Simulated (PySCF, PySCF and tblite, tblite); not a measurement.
# C7H13Cl: a path driven as ring inversion, and NMR exchange, part 2 of 2

PySCF and tblite. Atoms count from 0.

## 11. Shieldings, end: PBE0/pcSseg-1

Job settings and geometry (Å):

```
{"job": {"kind": "nmr", "xc": "PBE0", "basis": "pcSseg-1", "pop": false}, "charge": 0, "multiplicity": 1}
C      1.817212     0.072160    -0.996620
C      1.126515     0.300356     0.346353
C      0.524226    -0.991644     0.908117
C     -0.733592    -1.411953     0.155361
C     -1.790663    -0.317377     0.246032
C     -1.273983     0.996812    -0.321249
Cl    -1.167105     0.880275    -2.110113
C      0.060797     1.404778     0.292616
H      2.620246    -0.653186    -0.880955
H      2.248055     1.002511    -1.360439
H      1.127927    -0.296809    -1.747871
H      1.898182     0.642364     1.047926
H      0.269913    -0.837349     1.960318
H      1.268860    -1.788195     0.859589
H     -1.127892    -2.335540     0.583393
H     -0.498604    -1.603894    -0.891609
H     -2.052997    -0.149360     1.294314
H     -2.696048    -0.617089    -0.284838
H     -2.005775     1.792866    -0.150700
H      0.457231     2.270227    -0.241870
H     -0.157305     1.720578     1.317373
```

Output:

```text
coarse grid: 17288 points
cycle   1  E = -734.1431231333  dE =  8.575e-01  |g| = 4.401e-01  |ddm| = 3.946e+00
cycle   2  E = -734.1336510706  dE =  9.472e-03  |g| = 5.015e-01  |ddm| = 8.949e-01
cycle   3  E = -734.1967975446  dE = -6.315e-02  |g| = 4.722e-02  |ddm| = 4.841e-01
cycle   4  E = -734.1972314526  dE = -4.339e-04  |g| = 1.854e-02  |ddm| = 6.987e-02
cycle   5  E = -734.1973028676  dE = -7.142e-05  |g| = 5.210e-03  |ddm| = 2.088e-02
cycle   6  E = -734.1973088555  dE = -5.988e-06  |g| = 1.279e-03  |ddm| = 5.130e-03
final grid: 160040 points
cycle   7  E = -734.2479647685  dE = -7.397e-05  |g| = 9.511e-03  |ddm| = 3.828e-02
cycle   8  E = -734.2479543483  dE =  1.042e-05  |g| = 1.140e-02  |ddm| = 1.817e-02
cycle   9  E = -734.2479867584  dE = -3.241e-05  |g| = 1.238e-03  |ddm| = 1.085e-02
cycle  10  E = -734.2479870580  dE = -2.996e-07  |g| = 3.194e-04  |ddm| = 1.666e-03
cycle  11  E = -734.2479870812  dE = -2.318e-08  |g| = 8.422e-05  |ddm| = 3.461e-04
cycle  12  E = -734.2479870828  dE = -1.648e-09  |g| = 2.276e-05  |ddm| = 1.022e-04
cycle  13  E = -734.2479870830  dE = -1.221e-10  |g| = 4.226e-06  |ddm| = 2.309e-05
converged SCF energy = -734.2479870830

GIAO shielding tensors (ppm)
atom      isotropic    diamagn.    paramagn.     s11        s22        s33       span
  0 C      163.370     245.955     -82.585    142.665    164.768    182.676     40.011
  1 C      155.619     244.350     -88.731    152.165    154.619    160.073      7.908
  2 C      152.119     246.199     -94.080    147.583    149.003    159.770     12.188
  3 C      169.065     245.811     -76.746    161.328    169.837    176.031     14.703
  4 C      148.386     246.678     -98.292    138.334    145.209    161.614     23.281
  5 C      124.672     245.266    -120.594     93.319    119.910    160.787     67.468
  6 Cl     777.792    1147.282    -369.490    555.231    743.967   1034.178    478.948
  7 C      145.562     246.072    -100.510    138.989    147.083    150.615     11.626
  8 H       30.851      29.228       1.623     26.317     27.967     38.270     11.953
  9 H       30.606      29.282       1.324     26.578     28.266     36.975     10.397
 10 H       29.205      29.217      -0.012     24.206     30.430     32.978      8.772
 11 H       29.831      31.140      -1.309     25.645     27.029     36.818     11.173
 12 H       30.228      30.916      -0.688     26.046     28.166     36.472     10.426
 13 H       30.105      30.513      -0.408     25.690     28.063     36.563     10.873
 14 H       30.367      29.147       1.220     24.843     27.924     38.334     13.491
 15 H       29.477      29.621      -0.145     26.754     28.473     33.203      6.450
 16 H       30.111      30.202      -0.092     26.210     27.668     36.454     10.244
 17 H       29.670      29.367       0.303     25.101     27.922     35.987     10.886
 18 H       27.361      29.848      -2.487     22.195     26.280     33.606     11.411
 19 H       29.794      30.503      -0.709     26.161     28.282     34.939      8.778
 20 H       29.838      30.834      -0.996     25.571     27.837     36.106     10.535
```

Wall time 29 s (1 thread of Intel Xeon 6975P-C, shared host); peak memory 0.98 GiB.

Key values: HOMO -7.95 eV, LUMO 1.09 eV; dipole 2.13 D.

## 12. Single-point energy, saddle of leg 1: PBE0/pcSseg-1

Job settings and geometry (Å):

```
{"job": {"kind": "sp", "xc": "PBE0", "basis": "pcSseg-1", "pop": false}, "charge": 0, "multiplicity": 1}
C      2.080222     0.285381    -0.861836
C      1.090691     0.252063     0.303998
C      0.575734    -1.186396     0.489283
C     -0.888213    -1.251042     0.895904
C     -1.704351    -0.570343    -0.194766
C     -1.450595     0.926880    -0.138299
Cl    -2.043565     1.661206    -1.672692
C      0.007473     1.345897     0.113352
H      2.854648    -0.466196    -0.722790
H      2.560788     1.258708    -0.933590
H      1.567189     0.083816    -1.799738
H      1.643177     0.524062     1.209482
H      1.195597    -1.695737     1.229242
H      0.683623    -1.729321    -0.452563
H     -1.048043    -0.750429     1.852743
H     -1.196422    -2.292278     1.001406
H     -2.772084    -0.760447    -0.073505
H     -1.401381    -0.964027    -1.166821
H     -2.087516     1.367463     0.633436
H      0.324691     1.980981    -0.714349
H      0.008338     1.979759     1.002101
```

Output:

```text
coarse grid: 17288 points
cycle   1  E = -734.1310257654  dE =  8.290e-01  |g| = 4.312e-01  |ddm| = 3.960e+00
cycle   2  E = -734.1254838999  dE =  5.542e-03  |g| = 4.785e-01  |ddm| = 8.481e-01
cycle   3  E = -734.1824313172  dE = -5.695e-02  |g| = 4.513e-02  |ddm| = 4.483e-01
cycle   4  E = -734.1828363508  dE = -4.050e-04  |g| = 1.957e-02  |ddm| = 6.984e-02
cycle   5  E = -734.1829193494  dE = -8.300e-05  |g| = 4.675e-03  |ddm| = 2.098e-02
cycle   6  E = -734.1829240758  dE = -4.726e-06  |g| = 1.417e-03  |ddm| = 5.592e-03
final grid: 160040 points
cycle   7  E = -734.2327553050  dE = -6.237e-05  |g| = 1.044e-02  |ddm| = 3.938e-02
cycle   8  E = -734.2327373603  dE =  1.794e-05  |g| = 1.337e-02  |ddm| = 2.174e-02
cycle   9  E = -734.2327827307  dE = -4.537e-05  |g| = 1.314e-03  |ddm| = 1.335e-02
cycle  10  E = -734.2327830773  dE = -3.465e-07  |g| = 3.257e-04  |ddm| = 1.659e-03
cycle  11  E = -734.2327831021  dE = -2.488e-08  |g| = 7.349e-05  |ddm| = 3.388e-04
cycle  12  E = -734.2327831033  dE = -1.187e-09  |g| = 2.307e-05  |ddm| = 9.438e-05
cycle  13  E = -734.2327831035  dE = -1.244e-10  |g| = 4.110e-06  |ddm| = 2.323e-05
converged SCF energy = -734.2327831035
```

It took 14 s on 1 thread of Intel Xeon 6975P-C, shared host; peak memory 0.79 GiB.

Key values: HOMO -8.07 eV, LUMO 0.73 eV; dipole 2.47 D.

**Single-point energy, minimum 1: PBE0/pcSseg-1**

Job settings and geometry (Å):

```
{"job": {"kind": "sp", "xc": "PBE0", "basis": "pcSseg-1", "pop": false}, "charge": 0, "multiplicity": 1}
C      1.668102     0.222505    -1.134360
C      1.133354     0.264800     0.296405
C      0.645476    -1.121434     0.769341
C     -0.877805    -1.214404     0.873506
C     -1.530268    -0.533801    -0.324878
C     -1.273868     0.970443    -0.262254
Cl    -1.283568     1.650956    -1.926287
C      0.030155     1.315400     0.457609
H      2.513573    -0.459775    -1.198027
H      2.005120     1.210795    -1.439814
H      0.908036    -0.105604    -1.836126
H      1.963993     0.578988     0.938846
H      1.080188    -1.359430     1.741699
H      0.996576    -1.876768     0.064349
H     -1.228267    -0.742004     1.793155
H     -1.175627    -2.263433     0.909114
H     -2.604352    -0.725404    -0.343610
H     -1.105569    -0.949266    -1.239527
H     -2.102006     1.478388     0.239656
H      0.392883     2.283202     0.107828
H     -0.194625     1.418836     1.522004
```

Output:

```text
coarse grid: 17288 points
cycle   1  E = -734.1356457965  dE =  8.446e-01  |g| = 4.345e-01  |ddm| = 3.983e+00
cycle   2  E = -734.1283987814  dE =  7.247e-03  |g| = 4.882e-01  |ddm| = 8.684e-01
cycle   3  E = -734.1877559315  dE = -5.936e-02  |g| = 4.689e-02  |ddm| = 4.653e-01
cycle   4  E = -734.1881905646  dE = -4.346e-04  |g| = 1.893e-02  |ddm| = 7.215e-02
cycle   5  E = -734.1882653285  dE = -7.476e-05  |g| = 4.978e-03  |ddm| = 2.161e-02
cycle   6  E = -734.1882706743  dE = -5.346e-06  |g| = 1.375e-03  |ddm| = 5.172e-03
final grid: 160040 points
cycle   7  E = -734.2389896902  dE = -7.818e-05  |g| = 9.421e-03  |ddm| = 4.502e-02
cycle   8  E = -734.2389801495  dE =  9.541e-06  |g| = 1.117e-02  |ddm| = 1.804e-02
cycle   9  E = -734.2390112830  dE = -3.113e-05  |g| = 1.247e-03  |ddm| = 1.074e-02
cycle  10  E = -734.2390115862  dE = -3.033e-07  |g| = 3.394e-04  |ddm| = 1.686e-03
cycle  11  E = -734.2390116126  dE = -2.638e-08  |g| = 8.621e-05  |ddm| = 3.627e-04
cycle  12  E = -734.2390116143  dE = -1.716e-09  |g| = 2.424e-05  |ddm| = 1.052e-04
cycle  13  E = -734.2390116145  dE = -1.394e-10  |g| = 4.551e-06  |ddm| = 2.539e-05
converged SCF energy = -734.2390116145
```

It took 14 s on 1 thread of Intel Xeon 6975P-C, shared host; peak memory 0.75 GiB.

In short: HOMO -7.93 eV, LUMO 0.89 eV; dipole 2.32 D.

## 13. The path in numbers

Job settings and geometry (Å):

```
{"job": {"smiles": "C[C@@H]1CCC[C@H](Cl)C1", "charge": 0, "mult": 1, "motion": "ring", "what": "6-membered ring", "atoms": [1, 2, 3, 4, 5, 7], "ring": [1, 2, 3, 4, 5, 7], "study": "path", "level": {"kind": "nmr", "xc": "PBE0", "basis": "pcSseg-1"}, "fields": [80, 200, 400], "first": 5, "seed": 236, "kind": "path"}, "charge": 0, "multiplicity": 1}
C      2.378124     0.423281    -0.362286
C      0.978976     0.266447     0.225680
C      0.524095    -1.192822     0.179735
C     -0.879532    -1.346213     0.757521
C     -1.872750    -0.469344    -0.002814
C     -1.415776     0.979373     0.054373
Cl    -2.572268     2.009339    -0.853726
C     -0.023517     1.140890    -0.534173
H      3.092415    -0.185411     0.187246
H      2.701112     1.460418    -0.312968
H      2.390086     0.109522    -1.403805
H      1.000140     0.591455     1.272279
H      1.224167    -1.813569     0.742340
H      0.530237    -1.537984    -0.856537
H     -0.872931    -1.057238     1.811042
H     -1.195845    -2.388933     0.698713
H     -2.870714    -0.563822     0.428708
H     -1.923215    -0.788651    -1.045822
H     -1.441143     1.347287     1.084059
H     -0.041317     0.844784    -1.585304
H      0.280736     2.188135    -0.484732
```

Output:

```text
stationary points (kcal/mol above the start)
  n  kind          group   xTB      DFT    lowest mode
  0  minimum      C1       0.00     0.00     126.7
  1  saddle       C1      10.92    13.17    -114.8
  2  intermediate C1       6.90     8.63      82.5
  3  saddle       C1      11.96    13.46    -134.5
  4  minimum      C1       2.96     2.87     114.9

GFN2-xTB energies: T/K, barrier G, reaction G (kcal/mol), k forward, k back (1/s)
 150.00    12.13     3.19   6.48e-06      0.292
 200.00    12.20     3.24      0.182        632
 250.00    12.30     3.29       82.6   6.23e+04
 298.15    12.42     3.35   4.19e+03   1.19e+06
 350.00    12.58     3.41   8.42e+04   1.14e+07
 400.00    12.75     3.48   7.19e+05    5.7e+07
 500.00    13.13     3.61   1.41e+07   5.35e+08

PBE0/pcSseg-1 + D3(BJ) energies: T/K, barrier G, reaction G (kcal/mol), k forward, k back (1/s)
 150.00    13.63     3.10   3.32e-08    0.00107
 200.00    13.70     3.14    0.00315       8.49
 250.00    13.80     3.19       2.99   1.84e+03
 298.15    13.92     3.25        247   5.94e+04
 350.00    14.08     3.31    7.3e+03   8.54e+05
 400.00    14.24     3.38   8.26e+04   5.78e+06
 500.00    14.63     3.51   2.43e+06   8.33e+07
```

Barriers by level (kcal/mol; entropies in cal/(mol K)). Zero-point and thermal terms come from xTB in every row. ΔG‡ leaves symmetry out; the rate counts one path and all 2 saddles; effective ΔG‡, where given, is the barrier that would give that rate by Eyring's equation alone:

```csv
level,ΔE‡,with zero-point,ΔH‡,ΔS‡,ΔG‡ (298 K),ΔE of reaction,k at 298 K (1/s),effective ΔG‡
GFN2-xTB,11.96,12.10,11.77,-2.2,12.42,2.97,4.2e+03,12.51
PBE0/pcSseg-1 + D3(BJ),13.46,13.60,13.26,-2.2,13.92,2.87,2.5e+02,14.19
```

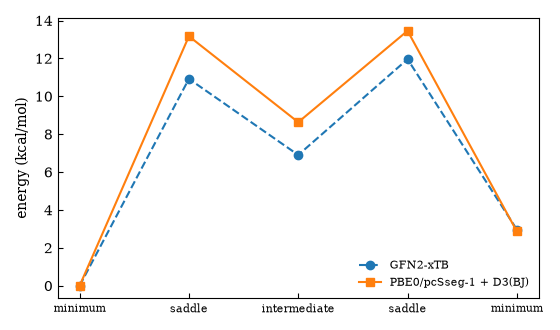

The xTB stationary points, at both levels.

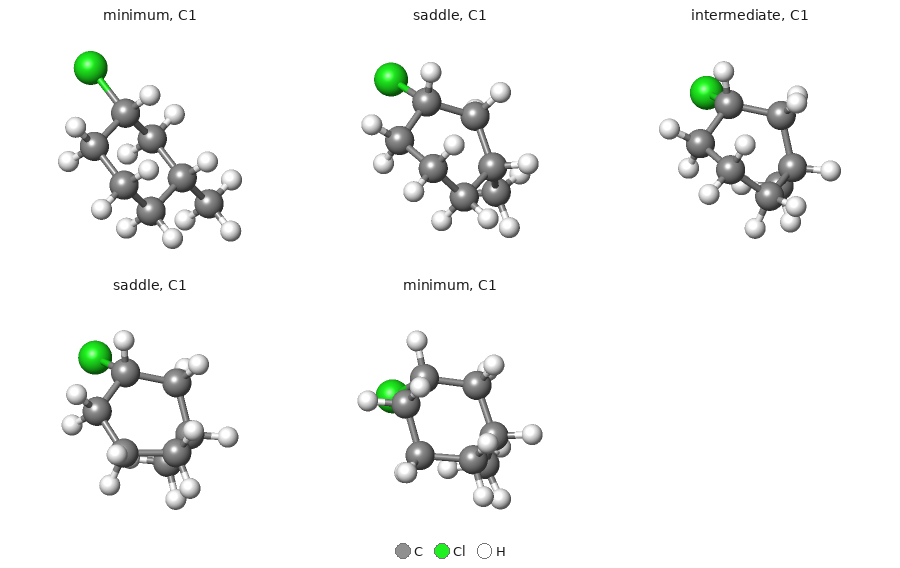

The stationary points in order.

Sites that the driver pairs across this motion, and where their lines would merge (no couplings; faster rotations or exchange between molecules can average them sooner):

```
nucleus        sites: shielding (ppm)  proton frequency (MHz)  spread (Hz)  coalescence (K)  lines at 298 K
    13C    C3: 156.9; C3 (end): 169.1                     400         1224        not given               –
    13C    C7: 137.2; C7 (end): 145.6                     400          845        not given               –
    13C    C1: 149.9; C1 (end): 155.6                     400          580        not given               –
     1H  H13: 30.99; H13 (end): 30.11                     400          355        not given               –
     1H  H19: 30.63; H19 (end): 29.79                     400          334        not given               –
     1H  H18: 28.07; H18 (end): 27.36                     400          283        not given               –
     1H  H17: 30.36; H17 (end): 29.67                     400          276        not given               –
     1H  H11: 30.52; H11 (end): 29.83                     400          274        not given               –
```

A dash: the driver gave no coalescence for this row (it judged the minor form too scarce).

Rows that set an atom against itself at the end compare its shielding in the two forms.

## 14. Outcome

What follows sums up all 2 parts.

| quantity | value |
| --- | --- |
| barrier (PBE0/pcSseg-1 + D3(BJ)) | ΔE‡ 13.5, ΔG‡(298 K) 13.9 kcal/mol |
| barrier (GFN2-xTB) | ΔE‡ 12.0 kcal/mol |
| rate at 298 K | 2.5e+02 s⁻¹ |
| end of the path | 2.9 kcal/mol from the start |

**Reading.** The barrier is 13.5 kcal/mol at the DFT level (xTB: 12.0); with thermal terms and the count of paths the DFT value gives a rate of 2.5e+02 s⁻¹ at 298 K. An error of 1.4 kcal/mol changes that rate tenfold. It was not proven that each saddle links the two ends.
